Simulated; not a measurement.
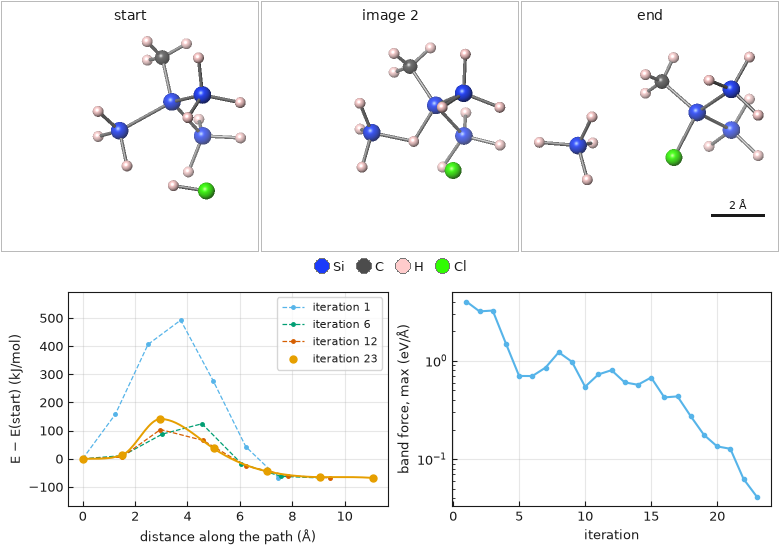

NEB run on CH13ClSi4. Images are numbered from 0 (start) to 6 (end). The plot follows the band through its iterations. A ball-and-stick model, seen from a free direction.

Theory: RKS PBE0-D4/def2-SVP. Run with 5 movable images; climbing image.

Question: Did the band converge, and can the barrier be trusted?

Answer: The run is converged, with reservations. The band converged in 23 iterations. The largest component of the band force went from 4 to 0.042 eV/Å. The climbing image converged on the top of the path. The largest force component is 0.26 eV/Å at the start and 0.26 eV/Å at the end; unless such forces sit on atoms held in place, that end is no minimum, and the barrier measured from it can be far off. The first iteration put the highest image at 492.4 kJ/mol. The energy climbs by 141.4 kJ/mol to image 2 and then falls by 209.3 kJ/mol, so the end point sits at −68.0 kJ/mol.

Run time: the run behind this (19 atoms in its input) needed 5.6 min (wall time) on one NVIDIA H100 GPU, with 4 threads of AMD EPYC 7R13. The host and GPU were shared, and the program was a development build.
